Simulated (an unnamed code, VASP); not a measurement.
**Cross-check of N (N2) between VASP and the unnamed code**

Aim: how closely do two programs agree when they are given the same cell, functional and k mesh? The structure shown is the end of the VASP relaxation below.

Method: plane waves, with VASP 6.6.1 beside it; single point at PBEsol, in the unnamed code.

### 1. Starting point

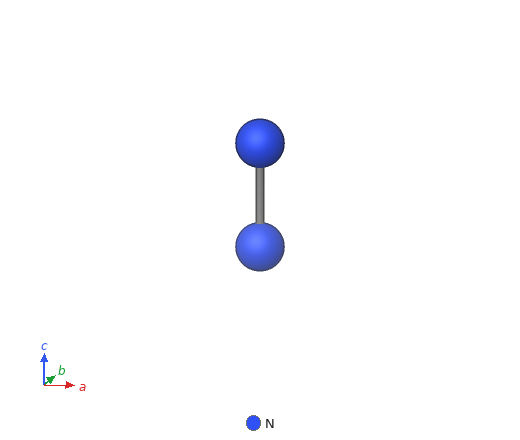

The starting structure, seen slightly off an axis (nitrogen blue).

The cell holds 2 atoms: 2 N. Cell: a = 11.000 Å, b = 11.500 Å, c = 14.000 Å, α = 90.0°, β = 90.0°, γ = 90.0°. Vacuum lies along a, b and c.

Structure file:

```cif
data_structure
_symmetry_space_group_name_H-M 'P 1'
_symmetry_Int_Tables_number 1
_cell_length_a 11.0000
_cell_length_b 11.5000
_cell_length_c 14.0000
_cell_angle_alpha 90.000
_cell_angle_beta 90.000
_cell_angle_gamma 90.000
_cell_volume 1771.00
loop_
_atom_site_label
_atom_site_type_symbol
_atom_site_fract_x
_atom_site_fract_y
_atom_site_fract_z
_atom_site_occupancy
N1 N 0.50000 0.50000 0.46015 1
N2 N 0.50000 0.50000 0.53985 1
```

### 2. VASP: relaxation, PBEsol

This run makes the geometry at which the two programs are then compared.

Lines of VASP's logs that name or quote its potential files are left out.

INCAR

```
SYSTEM = N
PREC = Normal
ENCUT = 400
EDIFF = 1E-05
NELM = 120
ISMEAR = 0
SIGMA = 0.01
LREAL = Auto
ALGO = Fast
GGA = PS
NBANDS = 11
LORBIT = 11
LWAVE = .FALSE.
LCHARG = .FALSE.
NCORE = 8
LASPH = .TRUE.
IBRION = 2
NSW = 20
ISIF = 2
EDIFFG = -0.03
POTIM = 0.4
MAXMIX = 40
ISYM = 0
```

POSCAR

```
N
1.0
   11.0000000000      0.0000000000      0.0000000000
    0.0000000000     11.5000000000      0.0000000000
    0.0000000000      0.0000000000     14.0000000000
N
2
Direct
    0.5000000000      0.5000000000      0.4607142900
    0.5000000000      0.5000000000      0.5392857100
```

KPOINTS

```
Automatic mesh
0
Gamma
1 1 1
0 0 0
```

The projector-augmented-wave data sets are N (PBE family, release 64).

Run with:

```console
> mpirun -np 8 vasp_gam
```

Numbers of over 12 decimals in the logs are rounded to 6 here.

The log of the run:

```text
[banner, memory and clock lines left out]
running    8 mpi-ranks, on    1 nodes
 distrk:  each k-point on    8 cores,    1 groups
 distr:  one band on    8 cores,    1 groups

 POSCAR found type information on POSCAR N
 POSCAR found :  1 types and       2 ions
|                                                                             |
|           W    W    AA    RRRRR   N    N  II  N    N   GGGG   !!!           |
|           W    W   A  A   R    R  NN   N  II  NN   N  G    G  !!!           |
|           W    W  A    A  R    R  N N  N  II  N N  N  G       !!!           |
|           W WW W  AAAAAA  RRRRR   N  N N  II  N  N N  G  GGG   !            |
|           WW  WW  A    A  R   R   N   NN  II  N   NN  G    G                |
|           W    W  A    A  R    R  N    N  II  N    N   GGGG   !!!           |
|                                                                             |
|     For optimal performance we recommend to set                             |
|       NCORE = 2 up to number-of-cores-per-socket                            |
|     NCORE specifies how many cores store one orbital (NPAR=cpu/NCORE).      |
|     This setting can greatly improve the performance of VASP for DFT.       |
|     The default, NCORE=1 might be grossly inefficient on modern             |
|     multi-core architectures or massively parallel machines. Do your        |
|     Unfortunately you need to use the default for GW and RPA                |
|     calculations (for HF NCORE is supported but not extensively tested      |
|     yet).                                                                   |
|                                                                             |

|                                                                             |
|               ----> ADVICE to this user running VASP <----                  |
|                                                                             |
|     You have a (more or less) 'small supercell' and for smaller cells       |
|     it is recommended to use the reciprocal-space projection scheme!        |
|     The real-space optimization is not efficient for small cells and it     |
|     is also less accurate ...                                               |
|     Therefore, set LREAL=.FALSE. in the INCAR file.                         |
|                                                                             |

|                                                                             |
|               ----> ADVICE to this user running VASP <----                  |
|                                                                             |
|     You enforced a specific xc type in the INCAR file but a different       |
|     [... a line on the potential file left out ...]
|     I HOPE YOU KNOW WHAT YOU ARE DOING!                                     |
|                                                                             |

 LDA part: xc-table for (Slater+PW92), standard interpolation
 POSCAR, INCAR and KPOINTS ok, starting setup
 FFT: planning ... GRIDC
 FFT: planning ... GRID_SOFT
 FFT: planning ... GRID
 WAVECAR not read
 entering main loop
       N       E                     dE             d eps       ncg     rms          rms(c)
DAV:   1     0.992230085106E+02    0.99223E+02   -0.21254E+03    30   0.391E+02
DAV:   2     0.104364843737E+02   -0.88787E+02   -0.88537E+02    44   0.739E+01
DAV:   3    -0.161948287209E+02   -0.26631E+02   -0.26593E+02    28   0.767E+01
DAV:   4    -0.178571171676E+02   -0.16623E+01   -0.16605E+01    38   0.239E+01
DAV:   5    -0.178582573124E+02   -0.11401E-02   -0.11401E-02    28   0.596E-01    0.803E+00
RMM:   6    -0.171745222503E+02    0.68374E+00   -0.81692E-01    22   0.586E+00    0.459E+00
RMM:   7    -0.170198133551E+02    0.15471E+00   -0.11209E+00    22   0.664E+00    0.112E+00
RMM:   8    -0.170145833096E+02    0.52300E-02   -0.18975E-01    22   0.315E+00    0.437E-01
RMM:   9    -0.170089824780E+02    0.56008E-02   -0.20471E-02    22   0.110E+00    0.611E-02
RMM:  10    -0.170106048725E+02   -0.16224E-02   -0.71894E-03    22   0.520E-01    0.996E-02
RMM:  11    -0.170115149233E+02   -0.91005E-03   -0.10622E-03    22   0.250E-01    0.191E-02
RMM:  12    -0.170117846002E+02   -0.26968E-03   -0.17502E-04    22   0.861E-02    0.145E-02
RMM:  13    -0.170127741532E+02   -0.98955E-03   -0.15250E-04    21   0.631E-02    0.849E-03
RMM:  14    -0.170129710248E+02   -0.19687E-03   -0.86576E-05    21   0.350E-02    0.469E-03
RMM:  15    -0.170133072905E+02   -0.33627E-03   -0.71525E-05    21   0.400E-02    0.107E-02
RMM:  16    -0.170133289327E+02   -0.21642E-04   -0.18671E-05    18   0.248E-02    0.265E-03
RMM:  17    -0.170133791085E+02   -0.50176E-04   -0.91699E-06    17   0.172E-02    0.404E-03
RMM:  18    -0.170133871414E+02   -0.80329E-05   -0.86055E-07    16   0.615E-03
   1 F= -.17013387E+02 E0= -.17013387E+02  d E =-.170134E+02
[...]
2 F= -.15422229E+02 E0= -.15422229E+02  d E =0.159116E+01
[...]
3 F= -.17032853E+02 E0= -.17032853E+02  d E =-.194660E-01
 curvature:  -0.08 expect dE=-0.287E-03 dE for cont linesearch -0.287E-03
 ZBRENT: interpolating
 opt :   0.0799  next Energy=   -17.033004 (dE=-0.196E-01)
 bond charge predicted
       N       E                     dE             d eps       ncg     rms          rms(c)
DAV:   1    -0.170330254966E+02   -0.18070E-03   -0.49406E-03    30   0.578E-01    0.349E-02
RMM:   2    -0.170330070157E+02    0.18481E-04   -0.39014E-05    21   0.445E-02    0.219E-02
RMM:   3    -0.170330036207E+02    0.33951E-05   -0.28397E-05    20   0.323E-02
   4 F= -.17033004E+02 E0= -.17033004E+02  d E =-.196165E-01
 curvature:  -0.04 expect dE=-0.380E-06 dE for cont linesearch -0.380E-06
 trial: gam= 0.00000 g(F)=  0.951E-05 g(S)=  0.000E+00 ort =-0.218E-02 (trialstep = 0.816E+00)
 search vector abs. value=  0.951E-05
 reached required accuracy - stopping structural energy minimisation
```

Hardware: 8 MPI ranks of AMD EPYC 7R43 (Zen 3), shared host.

Parts of OUTCAR (step 2):

```text
ion  position               nearest neighbor table
   1  0.500  0.500  0.461-   2 1.10
   2  0.500  0.500  0.539-   1 1.10

 Found      1 irreducible k-points:

   k-points           NKPTS =      1   k-points in BZ     NKDIM =      1   number of bands    NBANDS=     11

   dimension x,y,z NGX =    54 NGY =   56 NGZ =   70
   dimension x,y,z NGXF=   108 NGYF=  112 NGZF=  140

   ENCUT  =  400.0 eV  29.40 Ry    5.42 a.u.  17.94 18.75 22.83*2*pi/ulx,y,z

   NELECT =      10.0000    total number of electrons

 k-points in reciprocal lattice and weights: Automatic mesh
   0.00000000  0.00000000  0.00000000       1.000

 average (electrostatic) potential at core
       1 -76.0193       2 -76.0193

 E-fermi :  -9.9450

 k-point     1 :       0.0000    0.0000    0.0000
  band No.  band energies     occupation
      1     -28.0530      2.00000
      2     -13.4141      2.00000
      3     -11.4738      2.00000
      4     -11.4727      2.00000
      5     -10.0670      2.00000
      6      -2.0712      0.00000
      7      -2.0701      0.00000
      8      -0.1562      0.00000
      9       0.6049      0.00000
     10       0.6144      0.00000
    ...

  Total       -1.0328858     -0.9935157     -1.2391891      0.0000045     -0.0000125     -0.0000080
  in kB       -0.9344248     -0.8988076     -1.1210619      0.0000040     -0.0000113     -0.0000072
  external PRESSURE =      -0.9847648 kB  Pullay stress =       0.0000000 kB

  energy-cutoff  :      400.00
  volume of cell :     1771.00
      direct lattice vectors                 reciprocal lattice vectors
    11.000000000  0.000000000  0.000000000     0.090909091  0.000000000  0.000000000
     0.000000000 11.500000000  0.000000000     0.000000000  0.086956522  0.000000000
     0.000000000  0.000000000 14.000000000     0.000000000  0.000000000  0.071428571

 POSITION                                       TOTAL-FORCE (eV/Angst)
 -----------------------------------------------------------------------------------
      5.50000      5.75000      6.44215        -0.000003     -0.000007      0.011101
      5.50000      5.75000      7.55785         0.000003      0.000007     -0.011101
 -----------------------------------------------------------------------------------
    total drift:                               -0.000006      0.000007     -0.000067

  FREE ENERGIE OF THE ION-ELECTRON SYSTEM (eV)
  ---------------------------------------------------
  free  energy   TOTEN  =       -17.0330036207 eV

  energy  without entropy=      -17.0330036207  energy(sigma->0) =      -17.03300362

 reached required accuracy - stopping structural energy minimisation

 total charge
# of ion       s       p       d       tot
------------------------------------------
    1        1.381   2.412   0.000   3.794
    2        1.381   2.412   0.000   3.794
--------------------------------------------------
tot          2.763   4.825   0.000   7.587
```

### 3. The unnamed code: single point, PBEsol

The unnamed code runs on its default PAW (the set named soft_2) files.

The same cell, functional, mesh and smearing now go to the unnamed code, which takes its cutoff from its data sets.

input.yaml

```yaml
crystal:
  lattice:
    - [11.0, 0.0, 0.0]
    - [0.0, 11.5, 0.0]
    - [0.0, 0.0, 14.0]
  atoms:
    - { symbol: "N", position: [0.5, 0.5, 0.46015339] }
    - { symbol: "N", position: [0.5, 0.5, 0.53984661] }
hamiltonian:
  xc: pbesol
  pseudopotentials: { kind: paw }
kpoints:
  mp_grid: { grid: [1, 1, 1] }
scf:
  occupations: { method: gaussian, width: 0.01 }
  n_extra_bands: 4
output:
  forces: true
  eigenvalues: true
```

Run with:

```console
> dft run input.yaml --threads 16 --pin off --max-ram 36864MiB --backend cpu --events-out ev --progress --plain --runs-dir out
```

The log of the run:

```text
scf.n_extra_bands = 4 over 5 filled bands (N_el = 10.0): the run solves 9 bands
Engine: dft, x86_64-unknown-linux-gnu
Pseudopotentials: kind: paw
Pseudopotential: N, paw, valence charge 5, recommended cutoff 420 eV (normal), N.paw
Functional definition: PBEsol
  exchange = pbesol_x
  correlation = pbesol_c
Crystal: 2 atoms, lattice volume = 1771.000 Å³
Basis set: ecut = 420 eV, 34701 PW (Γ), exchange–correlation on 150×160×192 points (8 copies of the dense FFT grid, shifted against one another)
Bands: 9, of which v1, the nominal top of the filled ones, is band 5 counted from 1 (4 counted from 0)
Symmetry: 8 space group operations
Space group: Pmmm (ITA 47), of the structure as read, at distance tolerance 1.2e-4 Å
k-points: 1
Non-local potential: N, projectors of the file, l = 0: 2, l = 1: 2, l = 2: 1
PAW form: soft (Blöchl's): semilocal exchange-correlation on the pseudo side does not see the compensation charge
PAW frozen core: N, regenerated for the run's functional, and the local potential with it (the file was generated under x = pbe(κ = 0.804, μ = 0.219515), c = pbe(β = 0.066725))
PAW one-centre angular grid: N, 110 points (default); XC on 64 Gauss nodes
Initial density: superposition of atomic densities (neutral atoms: chi_scale 0, normalization atom), corrected by the library's trained network
Initial wavefunctions: pseudopotential atomic-orbital guess
Functional: x = pbesol(κ = 0.804, μ = 0.123457), c = pbesol(β = 0.046)
SCF iter   1: F=—  HF=-756.910552 eV  |F-HF|=—  |Δ(HF+E_count)|=         —  Δρ=1.29e-3  dr2=2.41e-2  ethr=1.77e-3  ⟨swp⟩=5.0  Hψ=60  notcnv=0
preconditioner: auto → Resta (q_TF=auto, 1.151 Å⁻¹)  ε∞=1.1  [insulator: Δε(μ)=8.054 eV  Ē_g=10.457 eV  σ=0.010 eV  W_gap=1.00  n_scr=40 (ndim 8)  ℏωp=2.5 eV  f_vac=0.959  D(μ)=0.00/eV (n_scr^D=0)  ε∞_Penn≈1.1  vacuum switching on, ρ_ref=7.9e-3 e/Å³]
SCF iter   2: F=—  HF=-756.917203 eV  |F-HF|=—  |Δ(HF+E_count)|=   6.65e-3  Δρ=4.07e-4  dr2=1.45e-3  ethr=2.41e-4  ⟨swp⟩=3.0  Hψ=27  notcnv=0
SCF iter   3: F=—  HF=-756.924841 eV  |F-HF|=—  |Δ(HF+E_count)|=   7.64e-3  Δρ=1.43e-4  dr2=2.08e-4  ethr=1.45e-5  ⟨swp⟩=5.0  Hψ=22  notcnv=0
SCF iter   4: F=—  HF=-756.927131 eV  |F-HF|=—  |Δ(HF+E_count)|=   2.29e-3  Δρ=1.89e-5  dr2=3.42e-6  ethr=2.08e-6  ⟨swp⟩=6.0  Hψ=26  notcnv=0
SCF iter   5: F=—  HF=-756.927108 eV  |F-HF|=—  |Δ(HF+E_count)|=   2.29e-5  Δρ=4.50e-6  dr2=2.05e-7  ethr=3.42e-8  ⟨swp⟩=3.0  Hψ=20  notcnv=0
SCF iter   6: F=-756.927108 eV  HF=-756.927108 eV  |F-HF|=2.13e-8  |Δ(HF+E_count)|=   9.73e-8  Δρ=9.67e-7  dr2=9.40e-9  ethr=1.00e-9  ⟨swp⟩=9.0  Hψ=57  notcnv=0
SCF 1 converged in 6 iterations: F = -756.927108 eV  dr2 = 9.40e-9
  greatest PAW one-centre occupation: 0.854 electrons in one spin orbital (limit 2), on the N atom at site 1 (counted from 0), in its partial waves of l = 0
SCF converged after 6 iterations
Free energy (F): -756.927108 eV
Harris-Foulkes:  -756.927108 eV  (|F-HF|=2.13e-8)
Internal energy: -756.927108 eV  (E = F + TS)
E sigma→0 (E₀):  -756.927108 eV
Fermi energy:    -6.067476 eV
--- Per-component energies (eV) ---
  E_band       = -148.197337
  E_kinetic    = 248.854394
  E_local      = -1490.563624  (includes V_loc(G=0)·N_el)
  E_nonlocal   = 95.855258
  E_hartree    = 589.882364
  E_xc         = -113.104564
  E_vxc        = -143.777893  (∫ρ·V_xc dr)
  E_paw        = -244.824233  (= ΣΔE_a)
  E_vpaw       = -38.332751  (= ΣTr[D̂ρ^β])
  E_aug_tail   = 0.000166  (compensation charges beyond the density's cutoff)
  E_ewald      = 156.916934
  E_core_change = 0.056198  (= ΣΔE_core)
  E_smearing   = -0.000000  (= −TS)
  E_closure    = -0.000000  (closes the sum)
  Σ components = -756.927108   (vs F -756.927108, Δ=0.00e0)
--- Forces (eV/Å), atoms counted from 1 ---
  atom   1  N      0.00000000     0.00000000     2.12387359
  atom   2  N      0.00000000     0.00000000    -2.12387359
  max |Σ_I F_I| component: 0.00e0 eV/Å
--- Band table (eV) ---
  k-point 0: bands = ["-27.7970", "-13.4187", "-11.3981", "-11.3980", "-10.0868", "-2.0482", "-2.0482", "-0.1163", "0.6396"]
```

The job ended after 0.65 s (16 threads of Intel Xeon 6975P-C (Granite Rapids), shared host; peak memory 0.92 GiB; 4.5 s of CPU time).

In the SCF lines HF is the Harris–Foulkes energy and dr2 the Hartree energy of the density residual, in eV; the loop may stop once dr2 is under the threshold and the program's other checks hold. Hψ counts applications of the Hamiltonian.

### 4. Comparison

Known differences besides the PAW data sets themselves: the cutoff is 420 eV in the unnamed code and 400 eV in VASP (PREC = Normal, projectors in real space); the unnamed code makes its cores anew for this functional, VASP keeps those of its PBE data sets. Total energies have different zeros and are not compared.

Both answers:

```
              quantity  unnamed  VASP  difference
gap on the k mesh (eV)   8.039  7.996      +0.043
```

At this near-relaxed geometry the largest component of a force difference is 2113 meV/Å.

### 5. Looking for the cause

The difference is large enough to ask for its cause, so further runs change the set-up of one program at a time, as the table lists.

```
                                                           run  r.m.s. force difference (meV/Å)
                                                      as above                             1220
cores kept as stored, as VASP does, whose cores stay as stored                             1166
                      unnamed's larger PAW set (cutoff 900 eV)                             1208
                   norm-conserving potentials (cutoff 1143 eV)                             1016
```

Wall times of the further runs, in the table's order: the unnamed code 0.65 s, the unnamed code 1.9 s and the unnamed code 1.8 s, on 16 threads of Intel Xeon 6975P-C (Granite Rapids), shared host.

### 6. Results

```json
{
 "r.m.s. force difference (single point, PBEsol)": "1220 meV/Å",
 "difference in gap on the k mesh (single point, PBEsol)": "0.043 eV"
}
```

The r.m.s. force difference is 1220 meV/Å (single point, PBEsol), beyond the 12 meV/Å picked in this series as the mark of a large difference. For single point, PBEsol: no further run halves the r.m.s. force difference; only the unnamed code's side was varied, and the unnamed code's runs with other potentials lie closer to each other than to VASP, which for this quantity points to VASP's side; this was not tested here. How closely two codes agree says nothing of how well the functional describes the real material.

[Lines on the potential files, build, host, timing and source positions are cut from VASP's logs without a mark.]

[Logs are printed without paths, hosts, clocks, repeated set-up lines and the standing remarks that a program may print on its own settings, such as how far it seeks lower states.]

[Hosts, paths, dates, database ids (printed as entryN), source tags and the programs' standing remarks are cut or masked in the printed files.]
